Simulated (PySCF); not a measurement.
C₃H₈O₃Si₂

```yaml
atoms:
  - { symbol: O, position_ang: [3.1394, -1.3189, 1.0332] }
  - { symbol: C, position_ang: [2.3488, -0.6120, 0.4612] }
  - { symbol: O, position_ang: [2.7171, 0.1996, -0.5335] }
  - { symbol: Si, position_ang: [0.4774, -0.5353, 0.8311] }
  - { symbol: C, position_ang: [-0.6200, -0.9336, -0.6771] }
  - { symbol: C, position_ang: [-1.8430, -0.0089, -0.5731] }
  - { symbol: Si, position_ang: [-1.2709, 1.6152, 0.2509] }
  - { symbol: O, position_ang: [0.0491, 1.0251, 1.0412] }
  - { symbol: H, position_ang: [3.6771, 0.1478, -0.6893] }
  - { symbol: H, position_ang: [0.1796, -1.2671, 2.0582] }
  - { symbol: H, position_ang: [-0.0730, -0.7008, -1.5940] }
  - { symbol: H, position_ang: [-0.9268, -1.9764, -0.7507] }
  - { symbol: H, position_ang: [-2.5902, -0.4842, 0.0658] }
  - { symbol: H, position_ang: [-2.3120, 0.1232, -1.5478] }
  - { symbol: H, position_ang: [-0.7889, 2.6339, -0.6749] }
  - { symbol: H, position_ang: [-2.1714, 2.1017, 1.2875] }
```

Geometry: GFN2-xTB.

The calculation used PBE0/pcSseg-1, SCF density, gas phase, non-relativistic (PySCF).

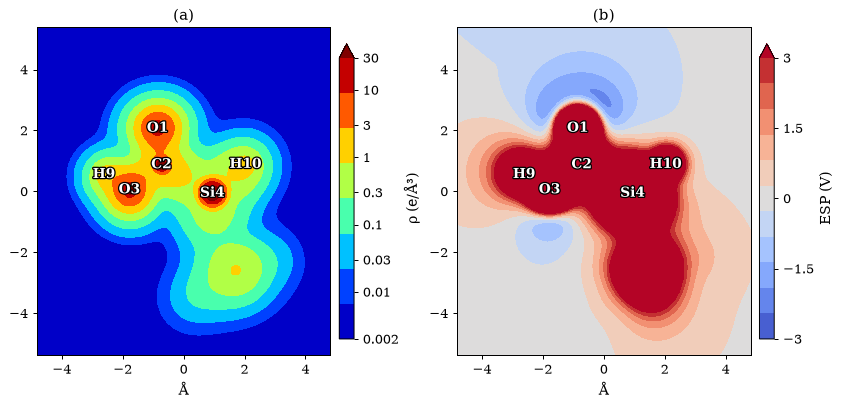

Figure 1. (a) total electron density; (b) molecular electrostatic potential on the plane of atoms O1, C2 and O3.

> Interpret the plot.

The plane passes through O, C, Si and H nuclei.
C–O (1.20 Å): ρ at the midpoint is about 3.3 e/Å³.
C–Si (1.91 Å): the density is about 0.95 e/Å³ at the midpoint.
O–H (0.97 Å): the density is about 3.7 e/Å³ at the midpoint.
C–O (1.34 Å): ρ is about 2.5 e/Å³ halfway.
In this plane, outside the dense part of the molecule, the potential is most negative (−2.0 V) near O1.

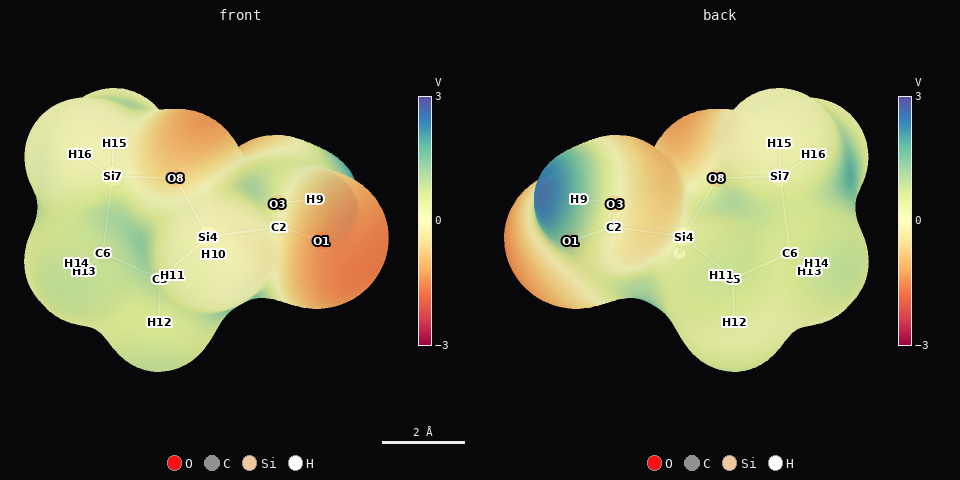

Figure 2. The molecular electrostatic potential painted on the density surface at 0.002 e/bohr³, seen from the front and from behind; red is negative and blue positive.

> Which sites attract a positive test charge, and which a negative one?

A positive charge is drawn to the negative regions and a negative charge to the positive ones. The most negative region (about −1.7 V) lies over O1, the most positive (about +2.5 V) over H9. O1 is a likely acceptor of a hydrogen bond.

> How polar is the molecule by this calculation?

Its dipole moment is 2.87 D.

The PBE0/pcSseg-1 NMR shielding run behind this (16 atoms in its input) took 69 s of wall time on one thread of Arm Neoverse N1, with a peak memory of 0.85 GiB. The host was shared with other jobs, which can slow a run.
